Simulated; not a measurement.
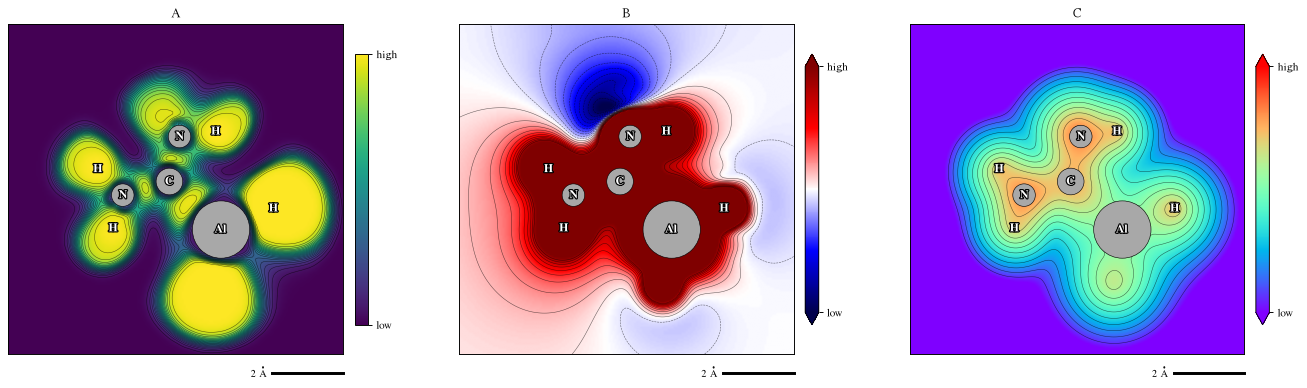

CH5AlN2 (SMILES N=[C](N)[AlH2]): 3 fields on the plane of atoms C2, N1 and H5, with unlabelled colour scales. Grey discs cover the atomic cores.

All numbers below come from an electronic-structure code, RKS PBE/def2-SVP.

Input

```
crystal:
  periodic: [false, false, false]
  atoms:
    - { symbol: "N", position_ang: [-0.31629, -0.15254, -1.54909] }
    - { symbol: C, position_ang: [0.19252, 0.12397, -0.40135] }
    - { symbol: "N", position_ang: [1.33851, 0.85022, -0.34893] }
    - { symbol: Al, position_ang: [-0.92749, -0.52105, 1.13232] }
    - { symbol: H, position_ang: [-1.20509, -0.66241, -1.47316] }
    - { symbol: H, position_ang: [1.85105, 0.90142, 0.51401] }
    - { symbol: H, position_ang: [1.83418, 1.02822, -1.21012] }
    - { symbol: H, position_ang: [-2.23022, -1.25325, 0.70403] }
    - { symbol: H, position_ang: [-0.53717, -0.31459, 2.63228] }
basis:
  gaussian: { orbitals: def2-SVP }
hamiltonian:
  xc: pbe
relax:
  f_tol: 0.02
  max_steps: 40
scf:
  lower_state_search: "off"
output:
  orbitals: {}
```

Command:

```sh
dft run input.yaml --threads 1 --pin off --max-ram 2048MiB --backend cpu --events-out ev --progress --plain --runs-dir out
```

The fields are those of the relaxed geometry.

**Match the panels to the quantities (electron density, electron localisation function and electrostatic potential).**

Panel A: electron localisation function. Panel B: electrostatic potential (strongly positive close to the atoms, with negative regions outside electron-rich atoms). Panel C: electron density. From the grid: C–N (1.30 Å): the density is about 2.6 e/Å³ at the midpoint; the ELF peaks at about 0.90 between the atoms: localised, covalent bonding. C–Al (2.00 Å): ρ is about 0.68 e/Å³ halfway; the ELF peaks at about 0.95 between the atoms; a polar covalent bond.

Run time: the PBE/def2-SVP relaxation behind this (9 atoms in its input) took 20 s on one thread of Arm Neoverse V1, with a peak memory of 0.11 GiB. The host was shared with other jobs. The program was a development build.
